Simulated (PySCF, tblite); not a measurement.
**C₇H₁₀NP: geometry, infrared bands and NMR shifts**

Wanted: the infrared bands and NMR shifts of C₇H₁₀NP (`Cc1c[nH]c(C2CC2)p1`), by calculation.

Programs: tblite 0.8.0 and PySCF 2.14.0, with density-fitted response routines of our own. Each step states its level of theory. These are calculated values for one molecule in the gas phase, unless marked as measured. Atoms count from 0, in the outputs and in this text.

### 1 The starting structure

19 atoms, charge 0, multiplicity 1; geometry from: force field or distance geometry start.

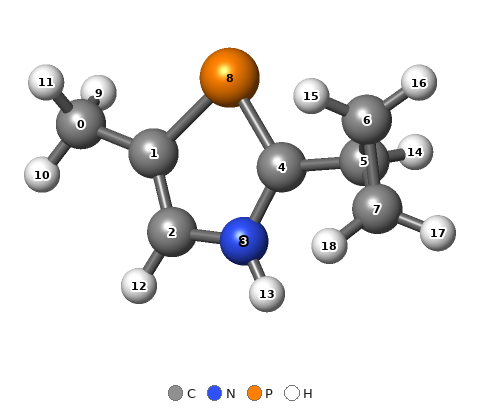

As it starts; carbon grey, nitrogen blue, phosphorus orange, hydrogen white, atoms numbered.

### 2 Optimising the geometry with GFN2-xTB

What the job is given:

```
{"job": {"kind": "relax", "xc": "GFN2-xTB", "basis": "xTB"}, "charge": 0, "multiplicity": 1}
C      3.436600     0.856500     0.593800
C      2.070100     0.409900     0.168700
C      1.567000     0.396000    -1.111700
N      0.257500    -0.075600    -1.203800
C     -0.255100    -0.443400     0.043700
C     -1.691800    -1.034800     0.209700
C     -2.713800    -0.238500     0.972600
C     -2.837900    -0.389400    -0.505900
P      0.902500    -0.245000     1.474500
H      3.985200     0.039100     1.060600
H      4.001600     1.212000    -0.268100
H      3.355700     1.681500     1.312800
H      2.027900     0.716500    -2.024700
H     -0.258000    -0.160700    -2.059700
H     -1.713400    -2.105000     0.331600
H     -2.439700     0.732700     1.377800
H     -3.400900    -0.786300     1.613500
H     -3.628400    -1.048800    -0.884900
H     -2.674800     0.492400    -1.108200
```

Launch:

```console
OMP_NUM_THREADS=1 python probes_run.py task.json out
```

One launch serves the whole session: the jobs run in the order shown.

**Question.** This job is followed by: GFN2-xTB harmonic vibrations, gas phase; GIAO PBE0/pcSseg-1 NMR shielding, non-relativistic, gas phase. Predict these results of the whole session: strongest single infrared mode (GFN2-xTB); zero-point energy (GFN2-xTB); ¹³C shifts against TMS (PBE0/pcSseg-1, means over atoms taken as alike); ¹H shifts against TMS (PBE0/pcSseg-1, means over atoms taken as alike); ¹⁵N shifts against NH3 (PBE0/pcSseg-1); ³¹P shifts against H3PO4 (PBE0/pcSseg-1); surface potential, least and greatest.

The runs gave:

| quantity | value |
| --- | --- |
| strongest single infrared mode (GFN2-xTB) | 576 cm⁻¹, 74 km/mol |
| zero-point energy (GFN2-xTB) | 96.4 kcal/mol |
| ¹³C shifts against TMS (PBE0/pcSseg-1, means over atoms taken as alike) | 183.7, 148.7, 124.6, 20.4, 18.5, 16.5 ppm |
| ¹H shifts against TMS (PBE0/pcSseg-1, means over atoms taken as alike) | 8.57, 7.08, 2.52, 1.49, 1.23, 0.75 ppm |
| ¹⁵N shifts against NH3 (PBE0/pcSseg-1) | 193.0 ppm |
| ³¹P shifts against H3PO4 (PBE0/pcSseg-1) | 83.8 ppm |
| surface potential, least and greatest | -1.02 V and 2.24 V |

Relaxing lowered the energy by 0.732 eV in 129 steps; the close pair that moved most is C4–P8, from 1.851 to 1.732 Å. The lowest mode is imaginary (46i cm⁻¹), so the xTB geometry is not a minimum. The strongest single mode, at 576 cm⁻¹, moves mainly H13. GFN2-xTB is a fitted tight-binding method: band positions and strengths are rough. Its intensities can rank the bands wrongly. At PBE0/pcSseg-1: The widest tensor belongs to P8: span 357 ppm, with a paramagnetic part of -737 ppm. NICS(1)zz of -25 ppm above the planar ring from C1 marks a diatropic (aromatic) ring current.

Time and hardware: one of the runs behind this, the PBE0/pcSseg-1 NMR shielding run (19 atoms in its input), took 2.3 min on one thread (processor not recorded).
